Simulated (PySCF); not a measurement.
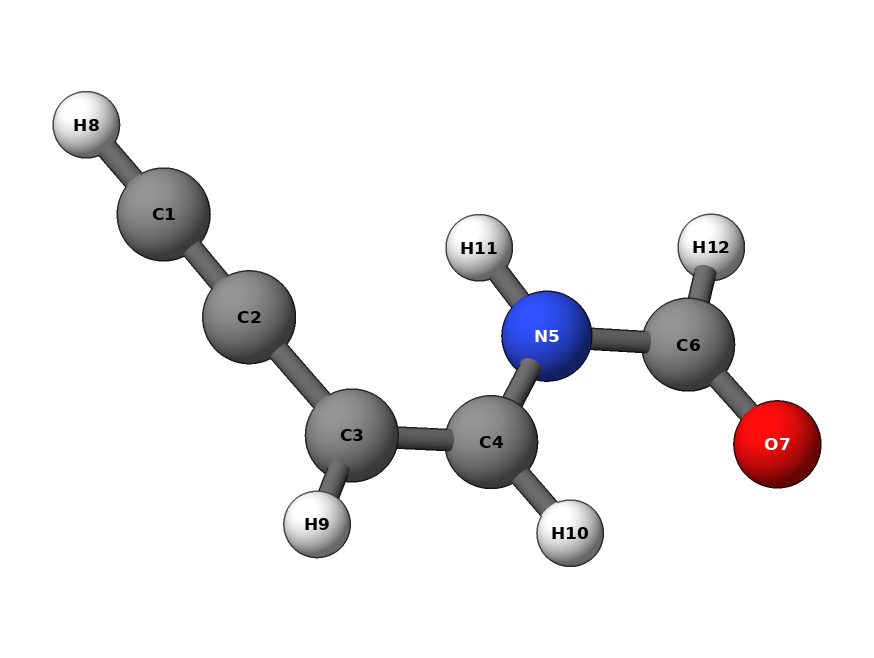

The geometry was computed by an optimisation with PBE0-D3(BJ)/def2-SVP. No frequency run is at hand to confirm it as a minimum. Level of theory: GIAO PBE0/pcSseg-1 NMR shielding, non-relativistic, IEF-PCM acetonitrile (PySCF 2.14.0). Principal shieldings σ11 ≤ σ22 ≤ σ33, span Ω = σ33 − σ11, skew κ = 3(σiso − σ22)/Ω.

Give the shielding tensors of the N atoms.

| atom | σ11 | σ22 | σ33 | σiso | Ω | κ |
| --- | --- | --- | --- | --- | --- | --- |
| N5 | −39.8 | 146.3 | 161.6 | 89.4 | 201.4 | −0.85 |

Shieldings and span in ppm.

Time and hardware: the PBE0/pcSseg-1 NMR shielding run behind this (12 atoms in its input) took 13 s (wall time) on one thread of Intel Xeon Platinum 8488C, with a peak memory of 0.78 GiB. The host was shared with other jobs.
